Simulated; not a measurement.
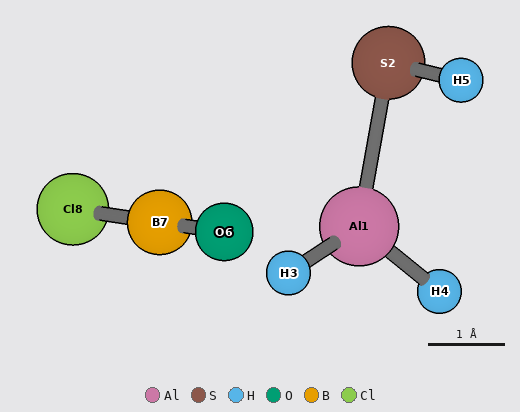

**Figure 1.** The structure (ball-and-stick view, seen at a tilt; atoms are numbered from 1 in the order of the input). Sticks mark near contacts. Bond lengths as drawn: Al–H 1.55 Å, Al–S 2.21 Å, B–Cl 1.60 Å, B–O 1.21 Å and H–S 1.32 Å.

Run report: AlBH$_{3}$SClO, single-point calculation

- system: AlBH$_{3}$SClO
- method: r2SCANh/def2-SVPD, RKS

Input
```yaml
basis:
  gaussian:
    orbitals: def2-SVPD
crystal:
  periodic: [false, false, false]
  atoms:
    - symbol: Al
      position_ang: [0.632510, -0.634180, -0.417840]
    - symbol: S
      position_ang: [1.949140, 0.757620, 0.692380]
    - symbol: H
      position_ang: [0.330340, -2.006270, 0.242390]
    - symbol: H
      position_ang: [0.554380, -0.455180, -1.956710]
    - symbol: H
      position_ang: [3.009920, 0.152720, 0.180220]
    - symbol: O
      position_ang: [-1.738060, 0.381910, 0.121320]
    - symbol: B
      position_ang: [-2.750560, 0.910070, 0.508280]
    - symbol: Cl
      position_ang: [-4.095000, 1.604370, 1.039820]
magnetization:
  spin_polarized: false
  initial_magnetization: 0
hamiltonian:
  xc: {name: r2SCANh}
```

Machine: 1 thread of Intel Xeon @ 2.70GHz, 189 GiB of memory available, shared host.

Launch command:
```bash
dft run run.yaml --threads 1 --pin off --max-ram 2610MiB --events-out events.jsonl --progress --plain --runs-dir runs
```

Log
```
Functional definition: r2SCANh
  name "r2SCANh"
  parameter a = 0.1
  parameter k0 = 0.174
  parameter k1 = 0.065
  parameter a1 = 4.9479
  exchange = (1 - a)*r2scan_x(k0 = k0, k1 = k1, a1 = a1) + a*exact_x
  correlation = r2scan_c
1311 factors; their error is unknown
mean field evaluation 1: about -32708.2983 eV, gradient 5.7e1 eV
mean field evaluation 2: about -32670.8112 eV, gradient 1.4e2 eV
mean field evaluation 4: about -32714.7219 eV, gradient 6.5e0 eV
mean field evaluation 8: about -32714.8363 eV, gradient 3.2e-1 eV
mean field evaluation 16: about -32714.8940 eV, gradient 2.4e-4 eV
mean field -32714.89396062 eV, -1202.2501781013 hartree, gradient 4.9e-5 eV, S^2 0.000000; 0 other end points of the search recorded, 0 dependent functions left out
reference -32714.89398188 eV, -1202.2501788825 hartree; 31, 31 occupied and 114, 114 virtual orbitals, 1311 factors
Total energy: -32714.89398188 eV, -1202.2501788825 hartree
```

Summary

| quantity | value |
| --- | --- |
| outcome | converged |
| total energy | −1202.250179 hartree |
| basis functions | 145 |
| SCF solution under orbital rotations | stable |
| wall time | 13 s |
| peak memory | 0.33 GiB |
